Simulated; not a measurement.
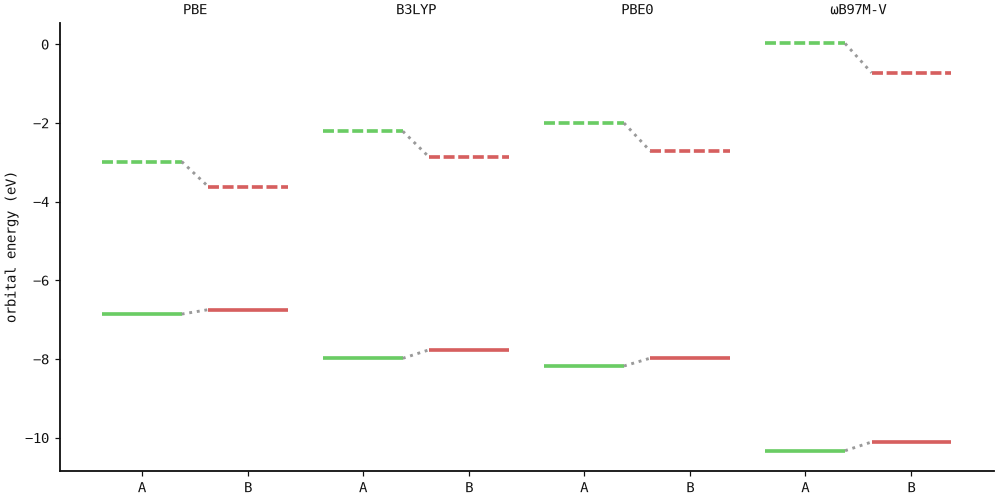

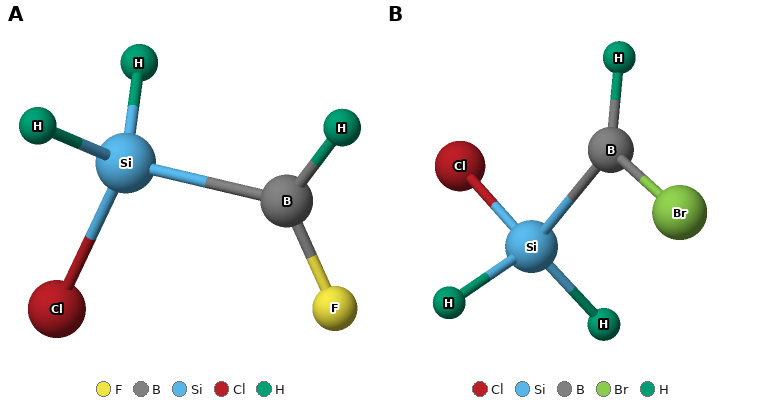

One change: A, BSiH₃ClF (SMILES FB[SiH2]Cl), becomes B, BSiH₃BrCl (SMILES Cl[SiH2]BBr). F on B is replaced by Br. HOMO (solid) and LUMO (dashed) computed in def2-TZVPP at PBE0-D4/def2-TZVP geometries, both minima by their frequencies, gas phase. Empty levels above zero depend strongly on the basis.

> What does the change do to HOMO and LUMO?

PBE: the HOMO rises by 0.11 eV, the LUMO falls by 0.64 eV, and the separation goes from 3.88 to 3.13 eV. B3LYP: the HOMO rises by 0.22 eV, the LUMO falls by 0.66 eV, and the separation goes from 5.77 to 4.89 eV. PBE0: the HOMO rises by 0.20 eV, the LUMO falls by 0.72 eV, and the separation goes from 6.18 to 5.26 eV. ωB97M-V: the HOMO rises by 0.22 eV, the LUMO falls by 0.75 eV, and the separation goes from 10.35 to 9.38 eV.

> Do the functionals agree on the effect?

They agree on the direction for both levels; the HOMO shift lies between 0.11 and 0.22 eV and the LUMO shift between −0.75 and −0.64 eV, while the separations themselves differ by up to 6.5 eV between functionals.

Caveats: one conformer of each flexible molecule.
